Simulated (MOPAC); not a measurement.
**AlSiNH3BrO (SMILES N[Si]1(Br)[O][AlH]1): PM3 (COSMO methanol)**

What is the energy change on altering one bond length of AlSiNH3BrO at PM3 (COSMO methanol)? 

The results are computed with MOPAC 23.2.5.

6 further runs of the same task are left out: 1 that didn't finish, 5 set aside as unsound or not needed.

**1. The structure to begin with**

The species is AlSiNH3BrO (8 atoms), meant as a singlet with charge 0. SMILES: `N[Si]1(Br)[O][AlH]1`. The shape comes from a force field and isn't a relaxed structure. This is one conformer, not always the lowest.

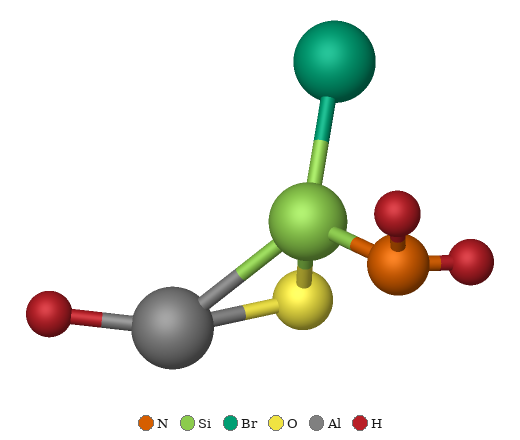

The structure, seen from a chosen angle (nitrogen orange, silicon green, bromine teal, oxygen yellow, aluminium grey, hydrogen red).

**2. Energy and forces at PM3 (COSMO methanol)**

Input file input.mop:

```
PM3 GRADIENTS BONDS EPS=32.6 1SCF THREADS=1 AUX(PRECISION=6)
AlBrH3NOSi, PM3

N     -0.741400     0.829100     1.221300
Si     0.303800    -0.029400     0.120800
Br     2.310000    -0.513600     0.947500
O     -0.386000    -1.475000    -0.405100
Al    -0.410800    -0.599200    -2.025700
H     -0.277500     1.749800     1.505600
H     -0.886500     0.289000     2.068200
H      0.180500    -0.307800    -3.488300
```

Command:

```
mopac input.mop
```

input.out (excerpt; [...] marks lines left out):

```text
MOPAC v23.2.5
PM3 CALCULATION RESULTS
[...]
           Empirical Formula: H3 N O Si Br Al  =     8 atoms
      MOLECULAR POINT GROUP   :   C1
[...]
     SCF FIELD WAS ACHIEVED
[...]
          FINAL HEAT OF FORMATION =        -70.37044 KCAL/MOL =    -294.42994 KJ/MOL
          VAN DER WAALS AREA      =        146.90 SQUARE ANGSTROMS
          DIELECTRIC ENERGY       =         -1.05681 EV
          COSMO AREA              =        146.90 SQUARE ANGSTROMS
          COSMO VOLUME            =        144.07 CUBIC ANGSTROMS
          GRADIENT NORM           =        152.21940          =       53.81769 PER ATOM
          IONIZATION POTENTIAL    =          8.916064 EV
          HOMO LUMO ENERGIES (EV) =         -8.916 -2.840
          NO. OF FILLED LEVELS    =         14
          MOLECULAR WEIGHT        =        168.0008         POINT GROUP:  C1
[...]
                             CARTESIAN COORDINATES
   1    N       -0.741400000     0.829100000     1.221300000
   2   Si        0.303800000    -0.029400000     0.120800000
   3   Br        2.310000000    -0.513600000     0.947500000
   4    O       -0.386000000    -1.475000000    -0.405100000
   5   Al       -0.410800000    -0.599200000    -2.025700000
   6    H       -0.277500000     1.749800000     1.505600000
   7    H       -0.886500000     0.289000000     2.068200000
   8    H        0.180500000    -0.307800000    -3.488300000
           Empirical Formula: H3 N O Si Br Al  =     8 atoms
      MOLECULAR POINT GROUP   :   C1
[...]
              NET ATOMIC CHARGES AND DIPOLE CONTRIBUTIONS
  ATOM NO.   TYPE          CHARGE      No. of ELECS.   s-Pop       p-Pop
    1          N          -0.113205        5.1132     1.46512     3.64809
    2         Si           1.163609        2.8364     0.93272     1.90367
    3         Br          -0.448162        7.4482     1.86980     5.57836
    4          O          -0.493748        6.4937     1.82153     4.67221
    5         Al          -0.039816        3.0398     0.20557     2.83425
    6          H           0.093485        0.9065     0.90651
    7          H           0.105652        0.8943     0.89435
    8          H          -0.267815        1.2678     1.26782
 DIPOLE           X         Y         Z       TOTAL
 POINT-CHG.    -2.684     5.431     5.532     8.204
 HYBRID         0.740     0.345    -0.273     0.861
 SUM           -1.944     5.776     5.260     8.050
[...]
 * JOB ENDED NORMALLY *
[...]
```

It took 0.04 s on 1 thread of Arm Neoverse N1, shared host.

**3. The distorted shape**

Input file mol.mop:

```
PM3 1SCF EPS=32.6 BONDS GRADIENTS AUX(PRECISION=9) THREADS=1
gradient of AlBrH3NOSi

N     -0.973276     0.368898     1.079196
Si     0.071924    -0.489602    -0.021304
Br     2.078124    -0.973802     0.805396
O     -0.617876    -1.935202    -0.547204
Al    -0.642676    -1.059402    -2.167804
H     -0.277500     1.749800     1.505600
H     -1.118376    -0.171202     1.926096
H     -0.051376    -0.768002    -3.630404
```

Command:

```
mopac mol.mop
```

mol.out (excerpt; [...] marks lines left out):

```text
MOPAC v23.2.5
PM3 CALCULATION RESULTS
[...]
           Empirical Formula: H3 N O Si Br Al  =     8 atoms
      MOLECULAR POINT GROUP   :   C1
[...]
     SCF FIELD WAS ACHIEVED
[...]
          FINAL HEAT OF FORMATION =        -14.49200 KCAL/MOL =     -60.63455 KJ/MOL
          VAN DER WAALS AREA      =        150.19 SQUARE ANGSTROMS
          DIELECTRIC ENERGY       =         -1.09955 EV
          COSMO AREA              =        150.19 SQUARE ANGSTROMS
          COSMO VOLUME            =        147.21 CUBIC ANGSTROMS
          GRADIENT NORM           =        208.60030          =       73.75134 PER ATOM
          IONIZATION POTENTIAL    =          8.898069 EV
          HOMO LUMO ENERGIES (EV) =         -8.898 -2.833
          NO. OF FILLED LEVELS    =         14
          MOLECULAR WEIGHT        =        168.0008         POINT GROUP:  C1
[...]
                             CARTESIAN COORDINATES
   1    N       -0.973276000     0.368898000     1.079196000
   2   Si        0.071924000    -0.489602000    -0.021304000
   3   Br        2.078124000    -0.973802000     0.805396000
   4    O       -0.617876000    -1.935202000    -0.547204000
   5   Al       -0.642676000    -1.059402000    -2.167804000
   6    H       -0.277500000     1.749800000     1.505600000
   7    H       -1.118376000    -0.171202000     1.926096000
   8    H       -0.051376000    -0.768002000    -3.630404000
           Empirical Formula: H3 N O Si Br Al  =     8 atoms
      MOLECULAR POINT GROUP   :   C1
[...]
              NET ATOMIC CHARGES AND DIPOLE CONTRIBUTIONS
  ATOM NO.   TYPE          CHARGE      No. of ELECS.   s-Pop       p-Pop
    1          N          -0.223643        5.2236     1.55151     3.67213
    2         Si           1.165359        2.8346     0.92876     1.90588
    3         Br          -0.447002        7.4470     1.86997     5.57703
    4          O          -0.490416        6.4904     1.82214     4.66828
    5         Al          -0.046675        3.0467     0.20492     2.84175
    6          H           0.188573        0.8114     0.81143
    7          H           0.122404        0.8776     0.87760
    8          H          -0.268600        1.2686     1.26860
 DIPOLE           X         Y         Z       TOTAL
 POINT-CHG.    -2.257     6.225     5.947     8.900
 HYBRID         0.621     0.122    -0.319     0.709
 SUM           -1.636     6.347     5.628     8.639
[...]
 * JOB ENDED NORMALLY *
[...]
```

Run time: 0.04 s. Hardware: 1 thread of Arm Neoverse N1, shared host.

**4. What came out**

Level: PM3 (COSMO methanol).

| quantity | value |
| --- | --- |
| first shape: dipole moment | 8.05 D |
| first shape: HOMO energy | -8.92 eV |
| first shape: LUMO energy | -2.84 eV |
| first shape: HOMO–LUMO gap | 6.08 eV |
| first shape: heat of formation at this unrelaxed shape | -70.4 kcal/mol |
| first shape: largest force on an atom | 3.506 eV/Å |
| distorted shape: dipole moment | 8.64 D |
| distorted shape: HOMO energy | -8.90 eV |
| distorted shape: LUMO energy | -2.83 eV |
| distorted shape: HOMO–LUMO gap | 6.06 eV |
| distorted shape: heat of formation at this unrelaxed shape | -14.5 kcal/mol |
| distorted shape: largest force on an atom | 5.255 eV/Å |
| energy change with the N1–H6 bond stretched from 1.069 to 1.604 Å | 2.423 eV |

What this shows: With the N1–H6 bond stretched from 1.069 to 1.604 Å the energy rises by 2.42 eV (234 kJ/mol). The first shape isn't relaxed at this level, so the change isn't measured from a minimum. The largest force (first shape) is 3.51 eV/Å: the shape isn't a stationary point for this species at this level.
